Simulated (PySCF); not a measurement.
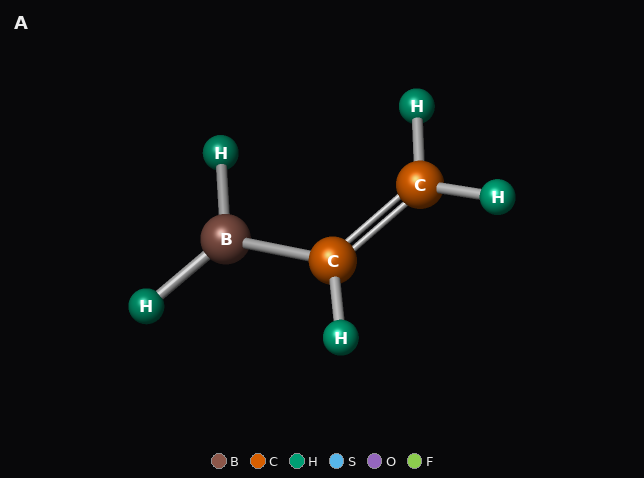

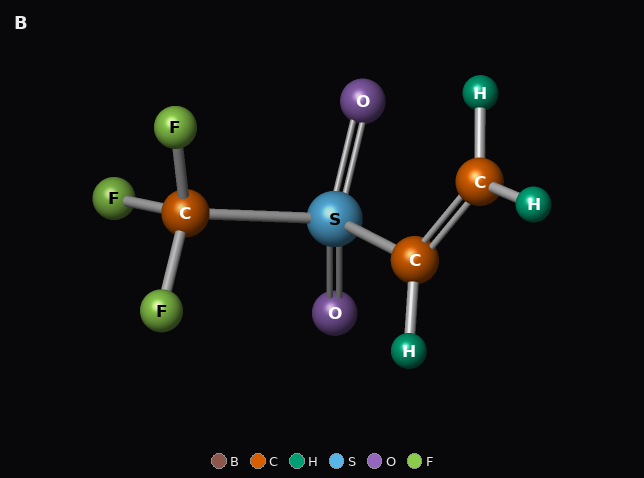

Two related species, optimised with PBE0-D3(BJ)/def2-SVP; properties computed with PySCF 2.14.0. Both: charge 0, singlet.

**What are A and B?**

A is C2H5B (BC=C), B is C3H3F3O2S (C=CS(=O)(=O)C(F)(F)F).

Compare them. With CAM-B3LYP/def2-SVPD: dipole moment (D), HOMO–LUMO gap (eV), HOMO energy (Kohn–Sham orbital) (eV), lowest vertical singlet excitation (eV), mean static polarisability (bohr³).

| quantity | A | B |
| --- | --- | --- |
| dipole moment (D) | 1.31 | 4.46 |
| HOMO–LUMO gap (eV) | 8.81 | 9.67 |
| HOMO energy (Kohn–Sham orbital) (eV) | −9.80 | −10.61 |
| lowest vertical singlet excitation (eV) | 5.41 | 6.14 |
| mean static polarisability (bohr³) | 41.8 | 66.1 |

Each is one conformer, and no frequency run is at hand to confirm it as a minimum.

Wall-clock times with 8 to 12 atoms in the input: TDDFT CAM-B3LYP/def2-SVPD (2 runs), 6.2 s to 2 min each; PBE0-D3(BJ)/def2-SVP geometry optimisation (2 runs), 7.5 s to 7.4 min each. They ran on one thread (processor not recorded). This isn't a like-for-like benchmark.
